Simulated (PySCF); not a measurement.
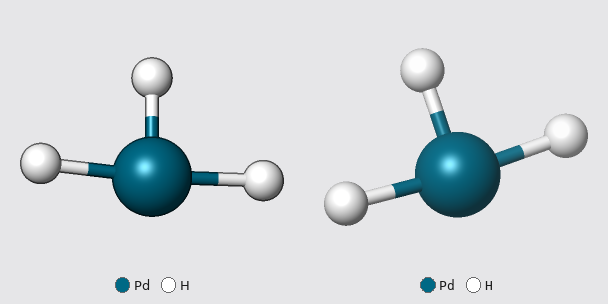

Two views of one molecule.

The species has charge −1 and is a spin singlet.

> Count the atoms of each element.

PdH₃⁻, 4 atoms: 1 palladium and 3 hydrogen.

> Which point group does it belong to?

C2v.

> Count the bonded pairs by element.

3 Pd–H. Sticks follow a distance rule.

> How many sets of symmetry-equivalent atoms are there?

3: 1 Pd, 1 H, 2 H.

The parts below concern this one geometry. Atoms keep their numbers from picture to picture. The computed structure is the end point of a PBE0/def2-TZVPD with core potentials optimisation.

**Geometry**

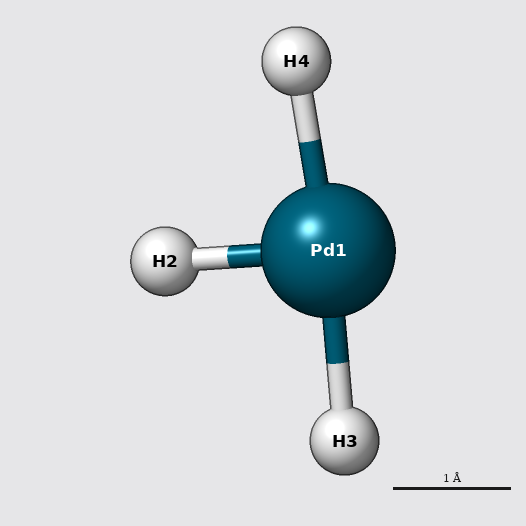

> How are the neighbours of atom 1 arranged?

Pd1 has 3 neighbours (H2 at 1.50, H3 at 1.66, H4 at 1.66 Å); the arrangement is T-shaped.

**Thermal motion**

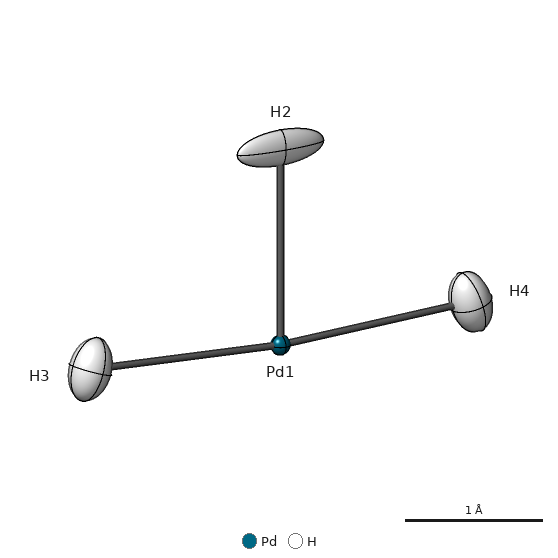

Displacement ellipsoids at the 50 % level, from the internal vibrations of the free molecule (harmonic, no overall translation or rotation; no half-axis is drawn under 0.075 Å). Vibrations computed with RKS-based PBE0, Pd def2-TZVPD with ECP28, H def2-TZVPD; scalar-relativistic core potentials; density fitting (PySCF 2.14.0). Temperature: 100 K.

List U_eq and the three principal root-mean-square amplitudes for each kind of atom.

| atom | U_eq (Å²) | rms amplitudes (Å) |
| --- | --- | --- |
| Pd1 | < 0.00001 | 0.002, 0.002, 0.002 |
| H2 | 0.0221 | 0.010, 0.087, 0.242 |
| H3, H4 | 0.0153 | 0.102, 0.108, 0.155 |

**Electronic properties**

Method: RKS-based PBE0, Pd def2-TZVPD with ECP28, H def2-TZVPD; scalar-relativistic core potentials; density fitting (PySCF 2.14.0).

> Estimate the ideal-gas entropy at 298 K (rigid rotor, harmonic).

240.0 J/(mol K).

> Estimate the mean static polarisability.

68.2 bohr³.

> Estimate the HOMO energy (Kohn–Sham orbital).

−0.79 eV.

> Give the harmonic zero-point energy at this level.

42.6 kJ/mol.

**Charges**

The questions are on atomic polar tensor charges. Level of theory: RKS-based PBE0, Pd def2-TZVPD with ECP28, H def2-TZVPD; scalar-relativistic core potentials; density fitting (PySCF 2.14.0).

List the atomic polar tensor charges.

| atom | value (e) |
| --- | --- |
| Pd1 | −0.01 |
| H2 | −0.13 |
| H3 | −0.43 |
| H4 | −0.43 |

**Vibrations**

Harmonic vibrations computed with RKS-based PBE0, Pd def2-TZVPD with ECP28, H def2-TZVPD; scalar-relativistic core potentials; density fitting (PySCF 2.14.0) at a stationary point of the same level.

> How many vibrational modes are there, and where do they lie?

6 modes: 216, 697, 744, 1474, 1797, 2192 cm⁻¹.

The search tried a few shapes and spins; others may lie lower.

The PySCF run behind this (4 atoms in its input) took 8.5 s (wall time) on 4 threads (processor not recorded).
